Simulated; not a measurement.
## Run report: Ni, geometry relaxation (part 1 of 2)

The run: geometry relaxation of Ni (1 atom in the cell). Method and program: DFT, PBE, PAW with the program's default frozen-core files, scalar-relativistic, spin-polarised.

The structure was built on a prototype by a generator; it need not be a known phase. It belongs to a series of runs on one base structure; here: bulk cell relaxed. Figures and captions count atoms from 1; the log counts them from 0 in places.

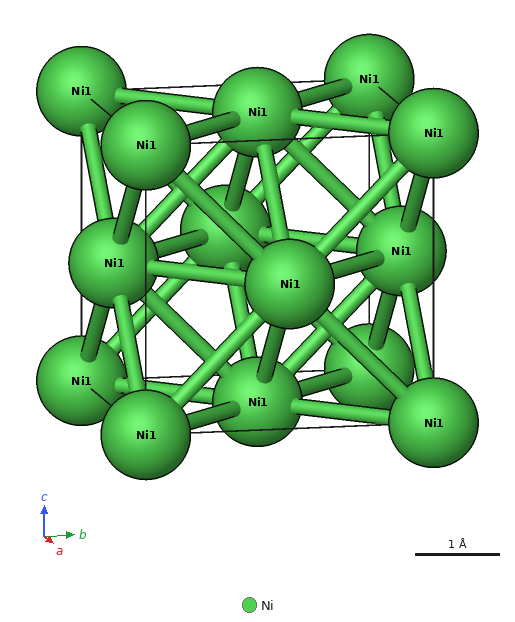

The starting structure (ball-and-stick view of the cell 4 times as large as that of the calculation, set on its symmetry axes, seen slightly off an axis; atoms are numbered from 1 in the order of the input).

### Input file
```yaml
crystal:
  lattice:
    - [0.0, 1.7597012234, 1.7597012234]
    - [1.7597012234, 0.0, 1.7597012234]
    - [1.7597012234, 1.7597012234, 0.0]
  atoms:
    - { symbol: Ni, position: [0.0, 0.0, 0.0], spin: 1.0 }
magnetization:
  spin_polarized: true
kpoints:
  mp_grid: { grid: [21, 21, 21] }
scf:
  occupations: { method: fermi_dirac, width: 0.05 }
hamiltonian:
  xc: pbe
  pseudopotentials: { kind: paw }
output:
  forces: true
  stress: true
  write_density: true
  write_potential: true
  elf: true
  volumetric_format: npy
relax:
  f_tol: 0.005
  max_steps: 40
  cell: {}
```

Machine: 3 threads of Intel Xeon @ 2.90GHz (Ice Lake), 64 GiB of memory available, shared host.

Run as:
```bash
dft run input.yaml --threads 3 --pin off --max-ram 9216MiB --backend cpu --events-out ev --progress --plain --runs-dir out
```

### Log
```
Engine: dft, x86_64-unknown-linux-gnu
Pseudopotentials: kind: paw
Pseudopotential: Ni, paw, valence charge 18, recommended cutoff 420 eV (normal), Ni.paw
Functional definition: PBE
  parameter kappa = 0.804
  parameter beta = 0.06672455060314922
  exchange = pbe_x(kappa = kappa, mu = beta*pi^2/3)
  correlation = pbe_c(beta = beta)
Crystal: 1 atoms, lattice volume = 10.898 Å³
Basis set: ecut = 420 eV, 181 PW (Γ), exchange–correlation on 36×36×36 points (8 copies of the dense FFT grid, shifted against one another)
Bands: 14, of which v1, the nominal top of the filled ones, is band 9 counted from 1 (8 counted from 0)
Symmetry: 48 space group operations
Space group: Fm-3m (ITA 225), of the structure as read, at distance tolerance 2.2e-5 Å
Magnetic group: BNS 225.116 (UNI 1618), of the structure as read, at distance tolerance 2.2e-5 Å
k-points: 286 of 9261
Non-local potential: Ni, projectors of the file, l = 0: 3, l = 1: 2, l = 2: 3, l = 3: 1
PAW form: soft (Blöchl's): semilocal exchange-correlation on the pseudo side does not see the compensation charge
PAW one-centre angular grid: Ni, 590 points (default); XC on 64 Gauss nodes
Initial density: superposition of atomic densities (chi_scale 0.1, normalization cell)
Starting moments: Σ|m| = 1 μB on 1 of 1 site
Initial wavefunctions: pseudopotential atomic-orbital guess
Functional: x = pbe(κ = 0.804, μ = 0.2195149727645171), c = pbe(β = 0.06672455060314922)
SCF iter   1: F=—  HF=-5839.016582 eV  |F-HF|=—  |Δ(HF+E_count)|=         —  Δρ=6.65e-2 (↑3.63e-2 ↓6.65e-2)  dr2=6.90e-1  dr2_m=2.63e-2  M=0.902 μB ∫|m|=0.972 μB  β_m=0.30  ethr=3.10e-3  ⟨swp⟩=5.7  Hψ=42391  notcnv=0
Mixer restart at iter 1: flushing history
preconditioner: auto → none  [metal: Δε(μ)=0.002 eV  Ē_g=15.896 eV  σ=0.050 eV  W_gap=0.01  n_scr=0 (ndim 8)  ℏωp=35.6 eV  f_vac=0.000  D(μ)=1.61/eV (n_scr^D=26)]
SCF iter   2: F=—  HF=-5838.871368 eV  |F-HF|=—  |Δ(HF+E_count)|=   1.45e-1  Δρ=3.90e-2 (↑3.90e-2 ↓3.75e-2)  dr2=2.81e-1  dr2_m=6.36e-3  M=0.833 μB ∫|m|=0.910 μB  β_m=0.24  ethr=3.10e-3  ⟨swp⟩=2.6  Hψ=17023  notcnv=0  defer=193
SCF iter   3: F=—  HF=-5839.041623 eV  |F-HF|=—  |Δ(HF+E_count)|=         —  Δρ=2.66e-2 (↑1.00e-2 ↓2.66e-2)  dr2=3.11e-2  dr2_m=1.99e-2  M=0.766 μB ∫|m|=0.835 μB  β_m=0.24  ethr=1.56e-3  ⟨swp⟩=2.5  Hψ=13704  notcnv=0  defer=193
Mixer restart at iter 3: flushing history
SCF iter   4: F=—  HF=-5839.266152 eV  |F-HF|=—  |Δ(HF+E_count)|=   2.25e-1  Δρ=2.13e-2 (↑7.69e-3 ↓2.13e-2)  dr2=1.68e-2  dr2_m=1.55e-2  M=0.751 μB ∫|m|=0.826 μB  β_m=0.62  ethr=1.73e-4  ⟨swp⟩=2.5  Hψ=13743  notcnv=0  defer=194
SCF iter   5: F=—  HF=-5839.714700 eV  |F-HF|=—  |Δ(HF+E_count)|=   4.49e-1  Δρ=2.66e-2 (↑5.06e-3 ↓2.66e-2)  dr2=5.62e-2  dr2_m=1.52e-2  M=0.652 μB ∫|m|=0.743 μB  β_m=0.49  ethr=9.34e-5  ⟨swp⟩=2.3  Hψ=15785  notcnv=0  defer=198
SCF iter   6: F=-5839.682139 eV  HF=-5839.730603 eV  |F-HF|=4.85e-2  |Δ(HF+E_count)|=   1.59e-2  Δρ=1.87e-2 (↑1.87e-2 ↓1.52e-2)  dr2=6.75e-2  dr2_m=3.31e-4  M=0.630 μB ∫|m|=0.728 μB  β_m=0.57  ethr=9.34e-5  ⟨swp⟩=2.9  Hψ=20241  notcnv=0  defer=241
SCF iter   7: F=-5839.723850 eV  HF=-5839.707540 eV  |F-HF|=1.63e-2  |Δ(HF+E_count)|=   2.31e-2  Δρ=6.03e-3 (↑4.73e-3 ↓6.03e-3)  dr2=6.69e-3  dr2_m=2.14e-4  M=0.608 μB ∫|m|=0.705 μB  β_m=0.72  ethr=9.34e-5  ⟨swp⟩=2.5  Hψ=14125  notcnv=0  defer=255
SCF iter   8: F=-5839.727434 eV  HF=-5839.727402 eV  |F-HF|=3.21e-5  |Δ(HF+E_count)|=   1.99e-2  Δρ=1.07e-3 (↑8.38e-4 ↓1.07e-3)  dr2=4.31e-6  dr2_m=9.03e-5  M=0.631 μB ∫|m|=0.723 μB  β_m=0.86  ethr=3.72e-5  ⟨swp⟩=2.1  Hψ=13772  notcnv=0  defer=255
SCF iter   9: F=-5839.727446 eV  HF=-5839.727450 eV  |F-HF|=3.79e-6  |Δ(HF+E_count)|=   4.79e-5  Δρ=1.98e-4 (↑1.76e-4 ↓1.98e-4)  dr2=9.79e-6  dr2_m=5.43e-8  M=0.629 μB ∫|m|=0.721 μB  β_m=0.91  ethr=2.39e-8  ⟨swp⟩=2.0  Hψ=14981  notcnv=0  defer=255
SCF iter  10: F=-5839.727451 eV  HF=-5839.727451 eV  |F-HF|=1.37e-7  |Δ(HF+E_count)|=   1.07e-6  Δρ=3.76e-5 (↑2.55e-5 ↓3.76e-5)  dr2=2.45e-7  dr2_m=5.68e-9  M=0.629 μB ∫|m|=0.721 μB  β_m=0.94  ethr=2.39e-8  ⟨swp⟩=2.0  Hψ=10330  notcnv=0  defer=255
SCF iter  11: F=-5839.727451 eV  HF=-5839.727451 eV  |F-HF|=4.55e-12  |Δ(HF+E_count)|=   1.19e-8  Δρ=2.96e-6 (↑1.04e-6 ↓2.96e-6)  dr2=9.14e-10  dr2_m=1.47e-10  M=0.629 μB ∫|m|=0.721 μB  β_m=0.97  ethr=1.36e-9  ⟨swp⟩=2.5  Hψ=11069  notcnv=0  defer=255
SCF iter  12: F=-5839.727451 eV  HF=-5839.727451 eV  |F-HF|=1.06e-10  |Δ(HF+E_count)|=  7.75e-10  Δρ=9.95e-7 (↑4.69e-7 ↓9.95e-7)  dr2=1.38e-10  dr2_m=8.75e-12  M=0.629 μB ∫|m|=0.721 μB  ethr=5.08e-12  ⟨swp⟩=4.1  Hψ=37401  notcnv=0
at 1 of the mixer's solves, the last at iteration 5, it left a direction of its history that read negative out of its fit and stepped the other way along it
SCF 1 converged in 12 iterations: F = -5839.727451 eV  dr2 = 1.38e-10
  greatest PAW one-centre occupation: 1.001 electrons in one spin orbital (limit 2), on the Ni atom at site 0 (counted from 0), in its partial waves of l = 1
relax step   1: F+E_penalty+E_count = -5839.72745084 eV  Δ(F+E_penalty+E_count) = +0.000e0 eV  max|allowed force component| = 0.000e0 eV/Å  Δτ_max = 0.0000 Å  P = -0.130 GPa  Ω = 10.898 Å³  (12 SCF iters, dr2 threshold 1.00e-7 eV, accepted)
Crystal: 1 atoms, lattice volume = 10.894 Å³
Initial density: handed on by an earlier stage of this run
Starting moments: Σ|m| = 1 μB on 1 of 1 site; this step starts from the density that it was given
Initial wavefunctions: those handed on with the density
iter 1 solved again at ethr=4.92e-9 eV; its pass at ethr=3.10e-3 eV (dr2=8.86e-7 eV) is discarded
SCF iter   1: F=—  HF=-5839.727454 eV  |F-HF|=—  |Δ(HF+E_count)|=         —  Δρ=6.17e-5 (↑6.17e-5 ↓5.10e-5)  dr2=8.11e-7  dr2_m=7.03e-9  M=0.629 μB ∫|m|=0.721 μB  β_m=0.65  ethr=4.92e-9  ⟨swp⟩=2.3  Hψ=49474  notcnv=0
preconditioner: auto → none  [metal: Δε(μ)=0.003 eV  Ē_g=16.695 eV  σ=0.050 eV  W_gap=0.02  n_scr=0 (ndim 8)  ℏωp=35.6 eV  f_vac=0.000  D(μ)=1.76/eV (n_scr^D=26)]
SCF iter   2: F=—  HF=-5839.727455 eV  |F-HF|=—  |Δ(HF+E_count)|=   4.02e-7  Δρ=1.08e-4 (↑8.18e-5 ↓1.08e-4)  dr2=2.02e-6  dr2_m=2.05e-8  M=0.629 μB ∫|m|=0.720 μB  β_m=0.30  ethr=4.51e-9  ⟨swp⟩=2.1  Hψ=12706  notcnv=0
SCF iter   3: F=—  HF=-5839.727454 eV  |F-HF|=—  |Δ(HF+E_count)|=   6.48e-7  Δρ=1.05e-5 (↑1.05e-5 ↓1.01e-5)  dr2=1.50e-9  dr2_m=9.69e-9  M=0.629 μB ∫|m|=0.721 μB  β_m=0.58  ethr=4.51e-9  ⟨swp⟩=2.1  Hψ=11210  notcnv=0
SCF iter   4: F=—  HF=-5839.727454 eV  |F-HF|=—  |Δ(HF+E_count)|=   8.58e-8  Δρ=1.60e-5 (↑3.12e-6 ↓1.60e-5)  dr2=1.44e-8  dr2_m=7.94e-9  M=0.629 μB ∫|m|=0.720 μB  β_m=0.58  ethr=8.36e-12  ⟨swp⟩=2.0  Hψ=13388  notcnv=0
SCF iter   5: F=—  HF=-5839.727454 eV  |F-HF|=—  |Δ(HF+E_count)|=   3.08e-8  Δρ=1.35e-5 (↑3.47e-6 ↓1.35e-5)  dr2=1.41e-8  dr2_m=4.92e-9  M=0.629 μB ∫|m|=0.720 μB  β_m=0.53  ethr=8.36e-12  ⟨swp⟩=3.4  Hψ=17086  notcnv=0
SCF iter   6: F=—  HF=-5839.727454 eV  |F-HF|=—  |Δ(HF+E_count)|=   5.32e-8  Δρ=7.91e-6 (↑2.11e-6 ↓7.91e-6)  dr2=5.55e-9  dr2_m=1.37e-9  M=0.629 μB ∫|m|=0.720 μB  β_m=0.76  ethr=8.36e-12  ⟨swp⟩=2.0  Hψ=13306  notcnv=0
SCF iter   7: F=-5839.727454 eV  HF=-5839.727454 eV  |F-HF|=2.76e-9  |Δ(HF+E_count)|=   2.02e-8  Δρ=5.72e-6 (↑2.00e-6 ↓5.72e-6)  dr2=3.76e-9  dr2_m=4.27e-10  M=0.629 μB ∫|m|=0.720 μB  ethr=8.36e-12  ⟨swp⟩=4.0  Hψ=39353  notcnv=0
SCF 2 converged in 7 iterations: F = -5839.727454 eV  dr2 = 3.76e-9
relax step   2: F+E_penalty+E_count = -5839.72745426 eV  Δ(F+E_penalty+E_count) = -3.426e-6 eV  max|allowed force component| = 0.000e0 eV/Å  Δτ_max = 0.0000 Å  P = -0.067 GPa  Ω = 10.894 Å³  energy of the carried Pulay correction = +1.266e-6 eV  (7 SCF iters, dr2 threshold 4.22e-8 eV, accepted)
Crystal: 1 atoms, lattice volume = 10.891 Å³
iter 1 solved again at ethr=5.79e-9 eV; its pass at ethr=3.10e-3 eV (dr2=1.04e-6 eV) is discarded
SCF iter   1: F=—  HF=-5839.727457 eV  |F-HF|=—  |Δ(HF+E_count)|=         —  Δρ=6.62e-5 (↑6.62e-5 ↓5.62e-5)  dr2=9.58e-7  dr2_m=6.79e-9  M=0.629 μB ∫|m|=0.720 μB  β_m=0.65  ethr=5.79e-9  ⟨swp⟩=2.3  Hψ=49283  notcnv=0
preconditioner: auto → none  [metal: Δε(μ)=0.003 eV  Ē_g=16.702 eV  σ=0.050 eV  W_gap=0.01  n_scr=0 (ndim 8)  ℏωp=35.6 eV  f_vac=0.000  D(μ)=1.76/eV (n_scr^D=26)]
SCF iter   2: F=—  HF=-5839.727457 eV  |F-HF|=—  |Δ(HF+E_count)|=   4.59e-7  Δρ=1.15e-4 (↑8.89e-5 ↓1.15e-4)  dr2=2.35e-6  dr2_m=2.15e-8  M=0.629 μB ∫|m|=0.720 μB  β_m=0.30  ethr=5.32e-9  ⟨swp⟩=2.1  Hψ=12721  notcnv=0
SCF iter   3: F=—  HF=-5839.727456 eV  |F-HF|=—  |Δ(HF+E_count)|=   7.56e-7  Δρ=1.08e-5 (↑1.08e-5 ↓9.80e-6)  dr2=2.09e-9  dr2_m=9.55e-9  M=0.629 μB ∫|m|=0.720 μB  β_m=0.56  ethr=5.32e-9  ⟨swp⟩=2.1  Hψ=11200  notcnv=0
SCF iter   4: F=—  HF=-5839.727456 eV  |F-HF|=—  |Δ(HF+E_count)|=   8.42e-8  Δρ=1.60e-5 (↑3.36e-6 ↓1.60e-5)  dr2=1.36e-8  dr2_m=8.27e-9  M=0.629 μB ∫|m|=0.720 μB  β_m=0.56  ethr=1.16e-11  ⟨swp⟩=2.0  Hψ=13381  notcnv=0
SCF iter   5: F=—  HF=-5839.727456 eV  |F-HF|=—  |Δ(HF+E_count)|=   2.69e-8  Δρ=1.23e-5 (↑3.38e-6 ↓1.23e-5)  dr2=1.11e-8  dr2_m=4.41e-9  M=0.628 μB ∫|m|=0.720 μB  β_m=0.48  ethr=1.16e-11  ⟨swp⟩=3.2  Hψ=16446  notcnv=0
SCF iter   6: F=—  HF=-5839.727456 eV  |F-HF|=—  |Δ(HF+E_count)|=   5.48e-8  Δρ=6.78e-6 (↑1.92e-6 ↓6.78e-6)  dr2=4.00e-9  dr2_m=1.06e-9  M=0.629 μB ∫|m|=0.720 μB  β_m=0.74  ethr=1.16e-11  ⟨swp⟩=2.0  Hψ=12773  notcnv=0
SCF iter   7: F=-5839.727456 eV  HF=-5839.727456 eV  |F-HF|=1.91e-9  |Δ(HF+E_count)|=   1.86e-8  Δρ=4.76e-6 (↑1.68e-6 ↓4.76e-6)  dr2=2.60e-9  dr2_m=2.95e-10  M=0.629 μB ∫|m|=0.720 μB  ethr=1.16e-11  ⟨swp⟩=4.8  Hψ=39276  notcnv=0
SCF 3 converged in 7 iterations: F = -5839.727456 eV  dr2 = 2.60e-9
relax step   3: F+E_penalty+E_count = -5839.72745639 eV  Δ(F+E_penalty+E_count) = -2.128e-6 eV  max|allowed force component| = 0.000e0 eV/Å  Δτ_max = 0.0000 Å  P = +0.001 GPa  Ω = 10.891 Å³  energy of the carried Pulay correction = +2.623e-6 eV  (7 SCF iters, dr2 threshold 1.13e-8 eV, accepted)
Initial wavefunctions: pseudopotential atomic-orbital guess (no wavefunctions were taken with the density)
iter 1 solved again at ethr=1.39e-7 eV; its pass at ethr=3.10e-3 eV (dr2=2.51e-5 eV) is discarded
SCF iter   1: F=—  HF=-5839.727452 eV  |F-HF|=—  |Δ(HF+E_count)|=         —  Δρ=4.24e-6 (↑1.16e-6 ↓4.24e-6)  dr2=1.81e-9  dr2_m=3.23e-10  M=0.629 μB ∫|m|=0.720 μB  β_m=0.65  ethr=1.39e-7  ⟨swp⟩=2.5  Hψ=59895  notcnv=0
eigensolver tolerance schedule: the retry pair's looser diagonalisation over-reported the residual by 13904.11 of it (diagonalisation noise at 1.67 of the residual, at the tolerance the schedule requests for it); recorded, not acted on — ethr = c·dr2/N_el stays at c = 1.0e-1
preconditioner: auto → none  [metal: Δε(μ)=0.003 eV  Ē_g=16.703 eV  σ=0.050 eV  W_gap=0.01  n_scr=0 (ndim 8)  ℏωp=35.6 eV  f_vac=0.000  D(μ)=1.76/eV (n_scr^D=26)]
SCF iter   2: F=—  HF=-5839.727452 eV  |F-HF|=—  |Δ(HF+E_count)|=   7.57e-7  Δρ=3.37e-6 (↑3.37e-6 ↓2.52e-6)  dr2=1.78e-9  dr2_m=2.32e-11  M=0.629 μB ∫|m|=0.720 μB  β_m=0.38  ethr=1.00e-11  ⟨swp⟩=3.1  Hψ=16274  notcnv=0
SCF iter   3: F=—  HF=-5839.727452 eV  |F-HF|=—  |Δ(HF+E_count)|=  8.09e-10  Δρ=1.81e-6 (↑5.42e-7 ↓1.81e-6)  dr2=3.30e-10  dr2_m=5.48e-11  M=0.629 μB ∫|m|=0.720 μB  β_m=0.43  ethr=9.87e-12  ⟨swp⟩=2.1  Hψ=11138  notcnv=0
SCF iter   4: F=—  HF=-5839.727452 eV  |F-HF|=—  |Δ(HF+E_count)|=  1.64e-11  Δρ=1.04e-6 (↑4.46e-7 ↓1.04e-6)  dr2=1.29e-10  dr2_m=1.06e-11  M=0.629 μB ∫|m|=0.720 μB  β_m=0.41  ethr=1.83e-12  ⟨swp⟩=1.0  Hψ=8008  notcnv=0
SCF iter   5: F=—  HF=-5839.727452 eV  |F-HF|=—  |Δ(HF+E_count)|=  1.64e-11  Δρ=4.90e-7 (↑1.69e-7 ↓4.90e-7)  dr2=2.21e-11  dr2_m=3.13e-12  M=0.629 μB ∫|m|=0.720 μB  β_m=0.71  ethr=1.00e-12  ⟨swp⟩=1.0  Hψ=8008  notcnv=0
SCF iter   6: F=—  HF=-5839.727452 eV  |F-HF|=—  |Δ(HF+E_count)|=  1.82e-12  Δρ=2.92e-7 (↑1.60e-7 ↓2.92e-7)  dr2=1.11e-11  dr2_m=5.01e-13  M=0.629 μB ∫|m|=0.720 μB  β_m=0.85  ethr=1.00e-12  ⟨swp⟩=1.0  Hψ=8008  notcnv=0
SCF iter   7: F=—  HF=-5839.727452 eV  |F-HF|=—  |Δ(HF+E_count)|=  1.82e-12  Δρ=7.45e-8 (↑1.67e-8 ↓7.45e-8)  dr2=4.91e-13  dr2_m=9.57e-14  M=0.629 μB ∫|m|=0.720 μB  β_m=0.93  ethr=1.00e-12  ⟨swp⟩=1.0  Hψ=8008  notcnv=0
SCF iter   8: F=-5839.727452 eV  HF=-5839.727452 eV  |F-HF|=1.82e-12  |Δ(HF+E_count)|=    0.00e0  Δρ=1.76e-8 (↑8.57e-9 ↓1.76e-8)  dr2=4.22e-14  dr2_m=3.01e-15  M=0.629 μB ∫|m|=0.720 μB  ethr=1.00e-12  ⟨swp⟩=3.0  Hψ=28645  notcnv=0
SCF 4 converged in 8 iterations: F = -5839.727452 eV  dr2 = 4.22e-14
relax step   4: F+E_penalty+E_count = -5839.72745236 eV  Δ(F+E_penalty+E_count) = +4.035e-6 eV  max|allowed force component| = 0.000e0 eV/Å  Δτ_max = 0.0000 Å  P = +0.003 GPa  Ω = 10.891 Å³  stress off target by 2.72e-3 GPa  SCF on the basis re-selected at this cell (its energy is not comparable with the rows above)  (8 SCF iters)
```
